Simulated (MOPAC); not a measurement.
# CH2BrFO2Si (SMILES O=CO[SiH](F)Br) at PM6-D3

Aim: a structure relaxation of CH2BrFO2Si. 

The results are computed with MOPAC 23.2.5.

3 further runs of the same task are left out: 1 that didn't finish, 2 set aside as unsound or not needed.

### Step 1. The molecule

The species is CH2BrFO2Si (8 atoms), meant as a singlet with charge 0. SMILES: `O=CO[SiH](F)Br`. All atoms were displaced at random from a relaxed shape. The run starts from this shape.

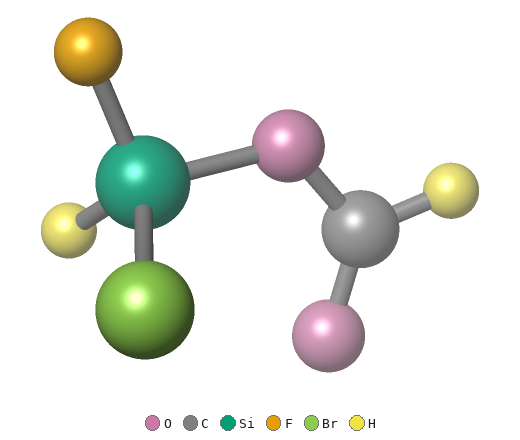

The structure, seen from a chosen angle (oxygen pink, carbon grey, silicon teal, fluorine amber, bromine green, hydrogen yellow).

### Step 2. A structure relaxation at PM6-D3

The input, run.mop:

```
PM6-D3 MULLIK DISP GNORM=0.02 PRECISE EF CYCLES=300 AUX(PRECISION=6) THREADS=1
CH2BrFO2Si optimise
O=CO[SiH](F)Br
O     -0.078651    -1.391472     1.339916
C      0.916671    -0.954491     0.791663
O      0.892085    -0.037343    -0.167687
Si    -0.561260     0.618325    -0.714213
F     -0.110395     1.487698    -1.967202
Br    -1.465863     1.935589     0.771993
H      1.929035    -1.255395     1.032917
H     -1.471209    -0.448203    -1.159936
```

On the command line:

```
$ mopac run.mop
```

run.out:

```text
MOPAC v23.2.5
PM6-D3 CALCULATION RESULTS
[...]
 *  GNORM      - EXIT WHEN GRADIENT NORM DROPS BELOW 0.020
[...]
           Empirical Formula: C H2 O2 Si F Br  =     8 atoms
      MOLECULAR POINT GROUP   :   C1
[...]
 CYCLE:     1 TIME:   0.016 TIME LEFT:  2.00D  GRAD.:    82.747 HEAT: -216.8480
[...]
 CYCLE:   105 TIME:   0.008 TIME LEFT:  2.00D  GRAD.:     0.011 HEAT: -231.2247
[...]
     SCF FIELD WAS ACHIEVED
[...]
                              SUM =       -231.22473 KCAL/MOL = FINAL HEAT OF FORMATION
          TOTAL ENERGY            =      -1509.21395 EV
          ELECTRONIC ENERGY       =      -4122.30104 EV
          CORE-CORE REPULSION     =       2613.08710 EV
          COSMO AREA              =        139.93 SQUARE ANGSTROMS
          COSMO VOLUME            =        130.46 CUBIC ANGSTROMS
          GRADIENT NORM           =          0.01069          =       0.00378 PER ATOM
          IONIZATION POTENTIAL    =         11.002664 EV
          HOMO LUMO ENERGIES (EV) =        -11.003 -0.459
          NO. OF FILLED LEVELS    =         18
          MOLECULAR WEIGHT        =        173.0135         POINT GROUP:  C1
[...]
                             CARTESIAN COORDINATES
   1    O        1.297702821    -1.014821202     1.636708230
   2    C        0.733909910    -1.402047342     0.656221038
   3    O       -0.002963391    -0.509490283    -0.088127640
   4   Si       -0.616512896     0.820138137    -0.748416910
   5    F        0.584822567     1.621833105    -1.360557599
   6   Br       -1.785947026     2.005517829     0.554916632
   7    H        0.665133569    -2.388587722     0.191682090
   8    H       -1.370751874     0.340151235    -1.871059102
           Empirical Formula: C H2 O2 Si F Br  =     8 atoms
      MOLECULAR POINT GROUP   :   C1
[...]
              NET ATOMIC CHARGES AND DIPOLE CONTRIBUTIONS
  ATOM NO.   TYPE          CHARGE      No. of ELECS.   s-Pop       p-Pop       d-Pop
    1          O          -0.396678        6.3967     1.84967     4.54701
    2          C           0.575009        3.4250     1.12994     2.29506
    3          O          -0.508492        6.5085     1.65241     4.85609
    4         Si           0.533640        3.4664     1.01501     1.22749     1.22386
    5          F          -0.283019        7.2830     1.92832     5.35470
    6         Br          -0.123624        7.1236     1.94675     5.17338     0.00349
    7          H           0.154942        0.8451     0.84506
    8          H           0.048223        0.9518     0.95178
 DIPOLE           X         Y         Z       TOTAL
 POINT-CHG.    -1.576    -3.687    -1.780     4.387
 HYBRID         0.597     0.949     0.945     1.466
 SUM           -0.978    -2.738    -0.835     3.025
[...]
 * JOB ENDED NORMALLY *
[...]
```

Wall time 1.4 s (1 thread of Arm Neoverse N1, shared host).

Step by step:

```tsv
step	energy from the first frame kept (eV)	largest force (eV/Å)
0	0.0000	2.4237
5	-0.2074	1.1296
10	-0.3968	0.4406
15	-0.5292	0.5995
20	-0.5862	0.5268
25	-0.5916	0.1076
30	-0.5935	0.0198
35	-0.5939	0.0260
40	-0.5941	0.0517
45	-0.5956	0.0694
50	-0.5984	0.3139
55	-0.6025	0.1767
60	-0.6052	0.2784
65	-0.6118	0.2644
70	-0.6146	0.4339
75	-0.6193	0.1984
80	-0.6216	0.1865
85	-0.6229	0.0794
90	-0.6233	0.0205
95	-0.6234	0.0154
100	-0.6234	0.0044
104	-0.6234	0.0003
```

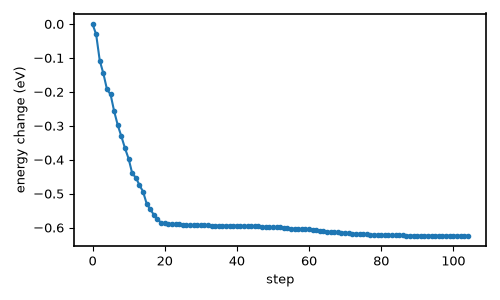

Energy along the run.

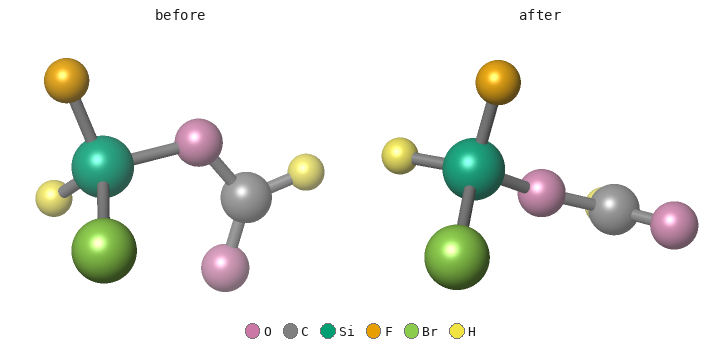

Before and after, at one scale.

After the run. Bond lengths: O1–C2 1.195 Å, C2–O3 1.376 Å, O3–Si4 1.606 Å, Si4–F5 1.569 Å, Si4–Br6 2.115 Å, C2–H7 1.093 Å, Si4–H8 1.435 Å. Angles: O1–C2–O3 119.1°, C2–O3–Si4 164.5°, O3–Si4–F5 106.9°, O3–Si4–Br6 115.0°, F5–Si4–Br6 112.2°, O1–C2–H7 132.1°, O3–C2–H7 108.8°, O3–Si4–H8 104.2°, F5–Si4–H8 105.6°, Br6–Si4–H8 112.3°.

### Step 3. Outcome

At PM6-D3:

```
               quantity            value
total energy at the end     -55.46259 Eh
          dipole moment           3.02 D
            HOMO energy        -11.00 eV
            LUMO energy         -0.46 eV
          HOMO–LUMO gap         10.54 eV
      dispersion energy     -7.93 kJ/mol
      heat of formation  -231.2 kcal/mol
```

**Reading.** At the final geometry: Bond lengths: O1–C2 1.195 Å, C2–O3 1.376 Å, O3–Si4 1.606 Å, Si4–F5 1.569 Å, Si4–Br6 2.115 Å, C2–H7 1.093 Å, Si4–H8 1.435 Å. Angles: O1–C2–O3 119.1°, C2–O3–Si4 164.5°, O3–Si4–F5 106.9°, O3–Si4–Br6 115.0°, F5–Si4–Br6 112.2°, O1–C2–H7 132.1°, O3–C2–H7 108.8°, O3–Si4–H8 104.2°, F5–Si4–H8 105.6°, Br6–Si4–H8 112.3°. The optimisation took 104 steps and changed the energy by -0.623 eV.
